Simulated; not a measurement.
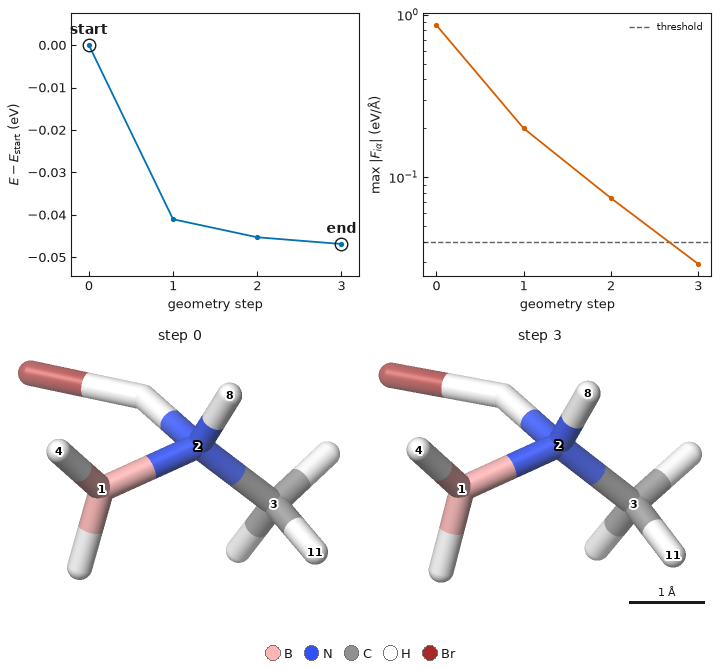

First and last geometry of a constrained relaxation of CH$_{7}$BBrN, with the history of the run. Style: stick. Shown from a free direction.

The reaction that was planned forms B1–Br7, N2–H6 and breaks B1–N2, H6–Br7 (atoms numbered from 1 in input order).

Method: RKS PBE0-D4/def2-SVP. Settings: held fixed: the distance between atoms 1 (B) and 7 (Br), the distance between atoms 2 (N) and 6 (H), the distance between atoms 1 (B) and 2 (N), the distance between atoms 6 (H) and 7 (Br), counting from 1; force threshold 0.04 eV/Å; at most 150 steps.

### Read the history and describe the run.

It converged. Over 3 geometry steps the energy falls by 0.047 eV. The largest force component left free by the constraints goes from 0.86 to 0.029 eV/Å. The atom that moves furthest after the best rigid fit is an H atom (0.049 Å). Largest moves by element: H 0.049 Å, Br 0.040 Å, N 0.012 Å, B 0.011 Å, C 0.005 Å. Some distances before and after: B–H 1.166 → 1.203 Å, C–H 1.091 → 1.100 Å, H–N 1.014 → 1.018 Å. Among the angles between lasting bonds that change: C–N–H 111.1° → 113.5°.

| step | E − E(0), eV | largest force component, eV/Å |
| --- | --- | --- |
| 0 | 0.0000 | 0.8624 |
| 1 | -0.0410 | 0.1998 |
| 2 | -0.0453 | 0.0743 |
| 3 | -0.0469 | 0.0292 |

The PBE0-D4/def2-SVP run behind this (11 atoms in its input) took 5.5 s on 8 threads of Arm Neoverse V1. The command was `dft run in.yaml --threads 8 --pin off --events-out ev --progress --plain --max-ram 19148MiB`. The host was shared, and the program was a development build.
